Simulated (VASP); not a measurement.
# States at the surface and inside: Pd(111)

A slab of 7 layers with Pd(111) faces, relaxed. Calculated in VASP with the PBE functional (a plane-wave cutoff of 320 eV and 12 × 12 × 1 k-points). The curves give the density of states an atom of a layer. Energies come in steps of 0.2 eV.

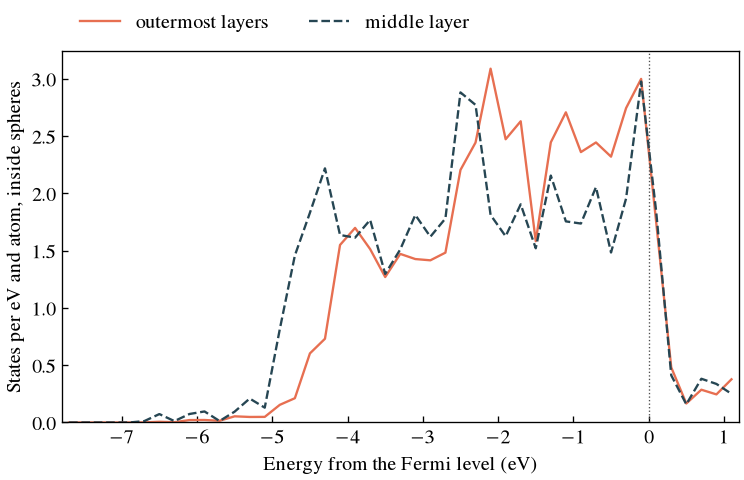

The filled d states are spread less widely at the surface: their standard deviation is 1.2 eV there and 1.4 eV in the middle. Atoms with fewer neighbours have narrower bands, which is what this shows. The centre of the filled d band lies 0.4 eV higher in the outermost layers. Spin–orbit coupling isn't included.

Measured cost: 13 s on 4 MPI ranks of Intel Xeon 6975P-C (Granite Rapids), shared host (VASP, SCF, PBE, Pd, 7 atoms, k-mesh 12×12×1, cutoff 320 eV).
